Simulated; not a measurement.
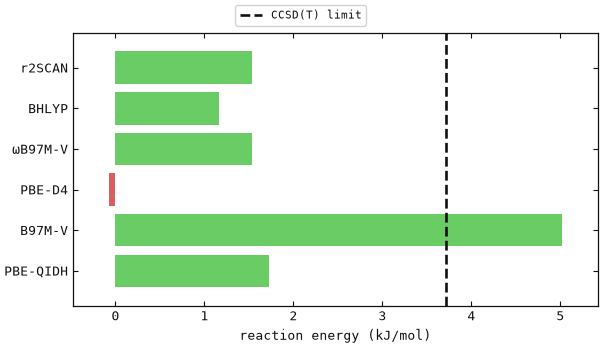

Electronic reaction energy of GeBrCl₃ ([Cl][Ge]([Cl])([Cl])[Br]) + C₂H₄ClI (CC(Cl)I) → GeICl₃ ([Cl][Ge]([Cl])([Cl])[I]) + C₂H₄BrCl (CC(Cl)Br) (SMILES in brackets) at several levels (functionals in def2-TZVPP unless a basis is named), isolated molecules at PBE0-D4 triple-zeta geometries, minima by their frequencies, no zero-point or thermal terms. The line is frozen-core CCSD(T) at the basis limit (MP2 extrapolated from triple and quadruple zeta, plus CCSD(T) less MP2 in a smaller set). PBE-QIDH holds a correlation term that converges slowly with the basis, so part of the distance to the limit is basis error. No dispersion term is added to r2SCAN, BHLYP and PBE-QIDH. Core potentials past Kr.

What range do the values span, the line included?

Answer. From −0.1 kJ/mol (PBE-D4) to 5.0 kJ/mol (B97M-V).

What do zero-point energy and temperature add?

Answer. Zero-point change 0.5 kJ/mol; at 298.15 K and 1 bar the CCSD(T) limit plus thermal terms gives an enthalpy of reaction of 4.3 and a free energy of 4.2 kJ/mol (harmonic PBE0-D4 modes, ideal gas).

Known limits of this run: no scalar relativity up to krypton; outer-core shells are correlated without core-valence functions, which makes the correlated values less sure; spin-orbit coupling is left out, and with I it can shift these values.
